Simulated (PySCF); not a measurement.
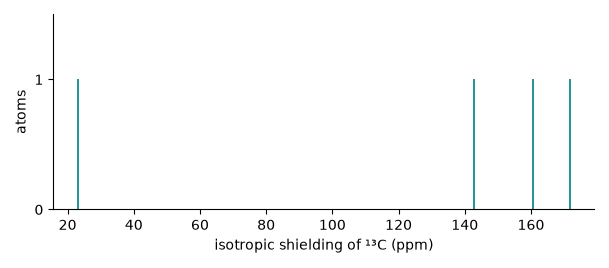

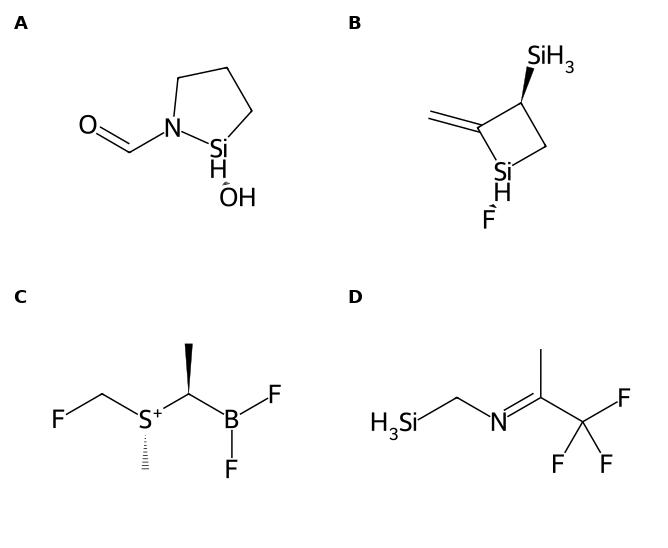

The sticks are computed shieldings of one of the molecules, for one fixed geometry (GFN2-xTB) with near-equal lines merged to their mean. Low shielding means a high chemical shift. Method: GIAO PBE0/pcSseg-1 NMR shielding, non-relativistic, gas phase (PySCF 2.14.0).

**Match the spectrum to a structure.**

A, `O=CN1CCC[Si@@H]1O`. Its 4 C atoms give lines at 23.1, 142.6, 160.7, 171.7 ppm.

The geometry is semi-empirical. Around B, Si such bond lengths and angles can be off by a tenth of an ångström or more and by several degrees, and values that hang on the shape move with them.

Cost: 4 timed runs behind this (PBE0/pcSseg-1 NMR shielding; inputs of 16 to 18 atoms) needed 61 s to 1.7 min of wall time each, on one thread of Intel Xeon at 2.7 GHz. The hosts were shared with other jobs, which can slow a run.
